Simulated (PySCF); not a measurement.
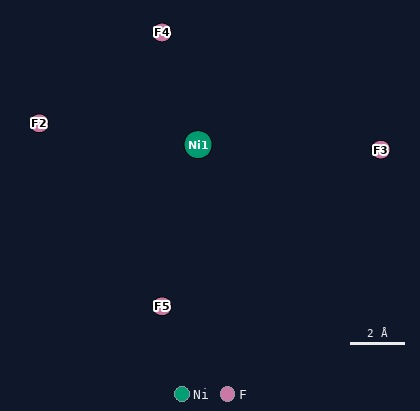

**Figure 1.** The input geometry (ball-and-stick view, seen at a tilt; atoms are numbered from 1 in the order of the input).

# NiF$_{4}$: single-point calculation

- system: NiF$_{4}$
- method: RHF/6-31g (PySCF 2.14.0)

Some settings of this run were made unusual or wrong on purpose.

**The input**
```python
from pyscf import gto, scf

mol = gto.M(
    atom='Ni 0 0 -0.81; F 0 6.7488 -2.2148; F 0 -6.7488 -2.2148; F 5.272 0 3.4496; F -5.272 0 3.4496',
    basis='6-31g',
    charge=0,
    spin=0,
    symmetry=True,
    verbose=4,
)
mf = scf.RHF(mol)
mf = mf.newton()
mf.kernel()
mf.analyze()
print('orbital energies (hartree):', mf.mo_energy[..., max(0, mol.nelec[1]-3):mol.nelec[0]+3].round(4))
```

Machine: 1 CPU thread, shared host.

Run as:
```bash
OMP_NUM_THREADS=1 python input.py
```

**Output**
```
PySCF version 2.14.0

[INPUT] verbose = 4
[INPUT] num. atoms = 5
[INPUT] num. electrons = 64
[INPUT] charge = 0
[INPUT] spin (= nelec alpha-beta = 2S) = 0
[INPUT] symmetry True subgroup None
[INPUT] Mole.unit = angstrom
[INPUT] Symbol           X                Y                Z      unit          X                Y                Z       unit  Magmom
[INPUT]  1 Ni     0.000000000000   0.000000000000  -0.810000000000 AA    0.000000000000   0.000000000000  -1.530678160898 Bohr   0.0
[INPUT]  2 F      0.000000000000   6.748800000000  -2.214800000000 AA    0.000000000000  12.753383669465  -4.185365420687 Bohr   0.0
[INPUT]  3 F      0.000000000000  -6.748800000000  -2.214800000000 AA    0.000000000000 -12.753383669465  -4.185365420687 Bohr   0.0
[INPUT]  4 F      5.272000000000   0.000000000000   3.449600000000 AA    9.962636128707   0.000000000000   6.518799239300 Bohr   0.0
[INPUT]  5 F     -5.272000000000   0.000000000000   3.449600000000 AA   -9.962636128707   0.000000000000   6.518799239300 Bohr   0.0

nuclear repulsion = 101.978771545356
point group symmetry = C2v
symmetry origin: [-2.77555756e-17 -1.11022302e-16 -1.33934339e-02]
symmetry axis x: [1. 0. 0.]
symmetry axis y: [ 0. -1.  0.]
symmetry axis z: [ 0.  0. -1.]
num. orbitals of irrep A1 = 27
num. orbitals of irrep A2 = 6
num. orbitals of irrep B1 = 15
num. orbitals of irrep B2 = 15
number of shells = 31
number of NR pGTOs = 178
number of NR cGTOs = 63
basis = 6-31g
ecp = {}
Freeze 0 electrons in irreps []
    64 free electrons in irreps A1 A2 B1 B2

******** <class 'pyscf.soscf.newton_ah.SecondOrderSymAdaptedRHF'> ********
method = SecondOrderSymAdaptedRHF
initial guess = minao
damping factor = 0
level_shift factor = 0
DIIS = <class 'pyscf.scf.diis.CDIIS'>
diis_start_cycle = 1
diis_space = 8
diis_damp = 0
SCF conv_tol = 1e-09
SCF conv_tol_grad = None
SCF max_cycles = 50
direct_scf = True
direct_scf_tol = 1e-13
******** <class 'pyscf.scf.hf_symm.SymAdaptedRHF'> Newton solver flags ********
SCF tol = 1e-09
conv_tol_grad = None
max. SCF cycles = 50
direct_scf = True
direct_scf_tol = 1e-13
max_cycle_inner = 12
max_stepsize = 0.05
ah_start_tol = 1e+09
ah_level_shift = 0
ah_conv_tol = 1e-12
ah_lindep = 1e-14
ah_start_cycle = 1
ah_max_cycle = 40
ah_grad_trust_region = 2.5
kf_interval = 4
kf_trust_region = 5
canonicalization = True
Set conv_tol_grad to 3.16228e-05
Initial guess from minao.
HOMO (B1) = 0.0677648717105028  LUMO (A1) = 0.0678488398198578  gap/eV = 0.00228

WARN: A1 LUMO 0.0678488398198578 < system HOMO 0.0677648717105028

WARN: B1 HOMO 0.0677648717105028 > system LUMO 0.0678488398198578

WARN: B2 HOMO 0.0676129680716722 > system LUMO 0.0678488398198578

Initial guess E= -1875.41201915822  |g|= 4.90536
macro= 0  E= -1880.77175684192  delta_E= -5.35974  |g|= 3.09937  3 KF 15 JK
macro= 1  E= -1885.4755503042  delta_E= -4.70379  |g|= 5.60129  3 KF 15 JK
macro= 2  E= -1893.78167994497  delta_E= -8.30613  |g|= 6.64412  2 KF 14 JK
macro= 3  E= -1897.27609750006  delta_E= -3.49442  |g|= 5.71662  2 KF 14 JK
macro= 4  E= -1899.71829164927  delta_E= -2.44219  |g|= 4.08981  2 KF 14 JK
macro= 5  E= -1901.34805196536  delta_E= -1.62976  |g|= 2.08726  2 KF 14 JK
macro= 6  E= -1902.48158611433  delta_E= -1.13353  |g|= 1.28602  2 KF 14 JK
macro= 7  E= -1903.00440510074  delta_E= -0.522819  |g|= 0.34602  3 KF 17 JK
macro= 8  E= -1903.11248399716  delta_E= -0.108079  |g|= 0.154669  3 KF 10 JK
macro= 9  E= -1903.11462288196  delta_E= -0.00213888  |g|= 0.00161353  5 KF 23 JK
macro= 10  E= -1903.11462815387  delta_E= -5.27191e-06  |g|= 0.000375835  2 KF 13 JK
macro= 11  E= -1903.11459360012  delta_E= 3.45537e-05  |g|= 0.000888064  1 KF 6 JK
macro= 12  E= -1903.11465577418  delta_E= -6.21741e-05  |g|= 0.000221024  4 KF 17 JK
macro= 13  E= -1903.11465704351  delta_E= -1.26933e-06  |g|= 0.000612663  1 KF 9 JK
macro= 14  E= -1903.11431651717  delta_E= 0.000340526  |g|= 0.00137569  2 KF 8 JK
macro= 15  E= -1903.11471247225  delta_E= -0.000395955  |g|= 0.000500131  3 KF 18 JK
macro= 16  E= -1903.11470492803  delta_E= 7.54421e-06  |g|= 0.00082997  1 KF 6 JK
macro= 17  E= -1903.11478240859  delta_E= -7.74806e-05  |g|= 0.00189324  3 KF 13 JK
macro= 18  E= -1903.11470771777  delta_E= 7.46908e-05  |g|= 0.0034572  3 KF 16 JK
macro= 19  E= -1903.1149851113  delta_E= -0.000277394  |g|= 0.0043394  3 KF 12 JK
macro= 20  E= -1903.1141799773  delta_E= 0.000805134  |g|= 0.00622794  3 KF 16 JK
macro= 21  E= -1903.11522563828  delta_E= -0.00104566  |g|= 0.00969731  3 KF 12 JK
macro= 22  E= -1903.11523431127  delta_E= -8.67299e-06  |g|= 0.00139149  1 KF 8 JK
macro= 23  E= -1903.11483134483  delta_E= 0.000402966  |g|= 0.00319194  2 KF 8 JK
macro= 24  E= -1903.11539678717  delta_E= -0.000565442  |g|= 0.000591197  4 KF 16 JK
macro= 25  E= -1903.11539708084  delta_E= -2.93666e-07  |g|= 0.000494963  1 KF 5 JK
macro= 26  E= -1903.1154061464  delta_E= -9.06556e-06  |g|= 0.000565132  1 KF 5 JK
macro= 27  E= -1903.11533129337  delta_E= 7.4853e-05  |g|= 0.00485908  2 KF 7 JK
macro= 28  E= -1903.11545515867  delta_E= -0.000123865  |g|= 0.00024468  4 KF 17 JK
macro= 29  E= -1903.11545521719  delta_E= -5.85183e-08  |g|= 0.000144897  1 KF 5 JK
macro= 30  E= -1903.11545737427  delta_E= -2.15709e-06  |g|= 0.000284936  1 KF 5 JK
macro= 31  E= -1903.11546227252  delta_E= -4.89825e-06  |g|= 0.000873515  3 KF 12 JK
macro= 32  E= -1903.11546307939  delta_E= -8.0687e-07  |g|= 0.00040953  2 KF 10 JK
macro= 33  E= -1903.11546331802  delta_E= -2.38632e-07  |g|= 0.000111245  2 KF 13 JK
macro= 34  E= -1903.11546334552  delta_E= -2.75018e-08  |g|= 7.8821e-05  2 KF 15 JK
macro= 35  E= -1903.11546334552  delta_E= 2.72848e-12  |g|= 1.17877e-05  1 KF 2 JK
Canonicalize SCF orbitals
macro X = 36  E=-1903.11546334552  |g|= 1.17877e-05  total 84 KF 461 JK
converged SCF energy = -1903.11546334552
**** SCF Summaries ****
Total Energy =                       -1903.115463345516673
Nuclear Repulsion Energy =             101.978771545356352
One-electron Energy =                -2850.816376885216414
Two-electron Energy =                  845.722141994343360
Two-electron Coulomb Energy =          946.923506263383274
DFT Exchange-Correlation Energy =     -101.201364269039914
HOMO-LUMO gap [eV] =                     0.002284888637027
Wave-function symmetry = A1
occupancy for each irrep:     A1   A2   B1   B2
                              14    2    8    8
**** MO energy ****
MO #1 (A1 #1), energy= -305.851049676334 occ= 2
MO #2 (A1 #2), energy= -38.1643173525914 occ= 2
MO #3 (B1 #1), energy= -33.2069253858809 occ= 2
MO #4 (B2 #1), energy= -33.2069171817588 occ= 2
MO #5 (A1 #3), energy= -33.162136628433 occ= 2
MO #6 (B1 #2), energy= -26.2930343387428 occ= 2
MO #7 (A1 #4), energy= -26.293033822313 occ= 2
MO #8 (B2 #2), energy= -26.2809257556185 occ= 2
MO #9 (A1 #5), energy= -26.2809255982666 occ= 2
MO #10 (A1 #6), energy= -5.11827597049898 occ= 2
MO #11 (B1 #3), energy= -3.52189139194443 occ= 2
MO #12 (B2 #3), energy= -3.52185930360286 occ= 2
MO #13 (A1 #7), energy= -3.48896802449518 occ= 2
MO #14 (B1 #4), energy= -1.47613023153319 occ= 2
MO #15 (A1 #8), energy= -1.47605893355754 occ= 2
MO #16 (B2 #4), energy= -1.46637650089847 occ= 2
MO #17 (A1 #9), energy= -1.46635565585924 occ= 2
MO #18 (A1 #10), energy= -0.966549463447534 occ= 2
MO #19 (B1 #5), energy= -0.871846432735582 occ= 2
MO #20 (B2 #5), energy= -0.871814712822193 occ= 2
MO #21 (A1 #11), energy= -0.839552333469407 occ= 2
MO #22 (B1 #6), energy= -0.605326004467306 occ= 2
MO #23 (A1 #12), energy= -0.605324637252996 occ= 2
MO #24 (A2 #1), energy= -0.605150225787155 occ= 2
MO #25 (B2 #6), energy= -0.60515001528921 occ= 2
MO #26 (B2 #7), energy= -0.595052765228911 occ= 2
MO #27 (A1 #13), energy= -0.595050024810996 occ= 2
MO #28 (B1 #7), energy= -0.594901891031875 occ= 2
MO #29 (A2 #2), energy= -0.594901871957685 occ= 2
MO #30 (A1 #14), energy= -0.366329192836887 occ= 2
MO #31 (B1 #8), energy= -0.350852102384421 occ= 2
MO #32 (B2 #8), energy= -0.343063022415371 occ= 2
MO #33 (A1 #15), energy= -0.300483208802214 occ= 0
MO #34 (A1 #16), energy= -0.288005909307394 occ= 0
MO #35 (B1 #9), energy= -0.0672270637198564 occ= 0
MO #36 (B2 #9), energy= -0.0662828445846808 occ= 0
MO #37 (A1 #17), energy= -0.0574320205006864 occ= 0
MO #38 (A2 #3), energy= -0.0560029985748923 occ= 0
MO #39 (A1 #18), energy= 0.0904692082776513 occ= 0
MO #40 (B1 #10), energy= 0.176786869668642 occ= 0
MO #41 (B2 #10), energy= 0.177942608587414 occ= 0
MO #42 (A1 #19), energy= 0.194286044016193 occ= 0
MO #43 (A1 #20), energy= 1.5166992712764 occ= 0
MO #44 (B1 #11), energy= 1.51673014130035 occ= 0
MO #45 (A2 #4), energy= 1.51715463430177 occ= 0
MO #46 (B2 #11), energy= 1.5171564964876 occ= 0
MO #47 (A1 #21), energy= 1.52536613428266 occ= 0
MO #48 (B2 #12), energy= 1.52542852619982 occ= 0
MO #49 (A2 #5), energy= 1.52579053412038 occ= 0
MO #50 (B1 #12), energy= 1.52579160002809 occ= 0
MO #51 (B1 #13), energy= 1.54364229745242 occ= 0
MO #52 (A1 #22), energy= 1.54365130888554 occ= 0
MO #53 (A1 #23), energy= 1.55167494636598 occ= 0
MO #54 (B2 #13), energy= 1.55172964822012 occ= 0
MO #55 (B1 #14), energy= 1.67020059368065 occ= 0
MO #56 (A1 #24), energy= 1.67021949245333 occ= 0
MO #57 (A1 #25), energy= 1.67885890798289 occ= 0
MO #58 (B2 #14), energy= 1.67890700010193 occ= 0
MO #59 (A1 #26), energy= 1.83503195328674 occ= 0
MO #60 (B1 #15), energy= 1.89285043125463 occ= 0
MO #61 (B2 #15), energy= 1.89292090071292 occ= 0
MO #62 (A1 #27), energy= 1.91301997894361 occ= 0
MO #63 (A2 #6), energy= 1.97210663241634 occ= 0
 ** Mulliken pop on meta-lowdin orthogonal AOs  **
 ** Mulliken pop  **
pop of  0 Ni 1s           2.00000
pop of  0 Ni 2s           1.99999
pop of  0 Ni 3s           1.99994
pop of  0 Ni 4s           1.05827
pop of  0 Ni 5s           0.01086
pop of  0 Ni 2px          2.00000
pop of  0 Ni 2py          2.00000
pop of  0 Ni 2pz          2.00000
pop of  0 Ni 3px          1.99998
pop of  0 Ni 3py          1.99998
pop of  0 Ni 3pz          1.99999
pop of  0 Ni 4px          0.00042
pop of  0 Ni 4py          0.00073
pop of  0 Ni 4pz          0.00001
pop of  0 Ni 5px          0.00024
pop of  0 Ni 5py          0.00041
pop of  0 Ni 5pz          0.00001
pop of  0 Ni 3dxy         0.00000
pop of  0 Ni 3dyz         1.99613
pop of  0 Ni 3dz^2        1.99692
pop of  0 Ni 3dxz         1.99613
pop of  0 Ni 3dx2-y2      1.99340
pop of  0 Ni 4dxy         0.00000
pop of  0 Ni 4dyz         0.00387
pop of  0 Ni 4dz^2        0.00326
pop of  0 Ni 4dxz         0.00387
pop of  0 Ni 4dx2-y2      0.00660
pop of  1 F 1s            2.00000
pop of  1 F 2s            1.99955
pop of  1 F 3s            0.00045
pop of  1 F 2px           1.99999
pop of  1 F 2py           1.80568
pop of  1 F 2pz           1.43338
pop of  1 F 3px           0.00001
pop of  1 F 3py           0.00080
pop of  1 F 3pz           0.00227
pop of  2 F 1s            2.00000
pop of  2 F 2s            1.99955
pop of  2 F 3s            0.00045
pop of  2 F 2px           1.99999
pop of  2 F 2py           1.80568
pop of  2 F 2pz           1.43338
pop of  2 F 3px           0.00001
pop of  2 F 3py           0.00080
pop of  2 F 3pz           0.00227
pop of  3 F 1s            2.00000
pop of  3 F 2s            1.99960
pop of  3 F 3s            0.00040
pop of  3 F 2px           1.25756
pop of  3 F 2py           2.00000
pop of  3 F 2pz           1.96182
pop of  3 F 3px           0.00283
pop of  3 F 3py           0.00000
pop of  3 F 3pz           0.00014
pop of  4 F 1s            2.00000
pop of  4 F 2s            1.99960
pop of  4 F 3s            0.00040
pop of  4 F 2px           1.25756
pop of  4 F 2py           2.00000
pop of  4 F 2pz           1.96182
pop of  4 F 3px           0.00283
pop of  4 F 3py           0.00000
pop of  4 F 3pz           0.00014
 ** Mulliken atomic charges  **
charge of    0Ni =      0.92898
charge of    1F =     -0.24214
charge of    2F =     -0.24214
charge of    3F =     -0.22235
charge of    4F =     -0.22235
Dipole moment(X, Y, Z, Debye): -0.00000, -0.00000, -5.81089
orbital energies (hartree): [-0.3663 -0.3509 -0.3431 -0.3005 -0.288  -0.0672]
```

**What the run reported**

- outcome: converged
- SCF energy: −1903.115463 hartree
- dipole moment: 5.81 D
- wall time: 7.1 s

Some settings of this run were drawn to be unusual or wrong. It converged; results that depend on the unusual settings are not reference values. The run takes a singlet; with an open-shell metal another spin state may lie lower.

Hardware: one thread of Arm Neoverse N1. The machine was shared with other jobs.
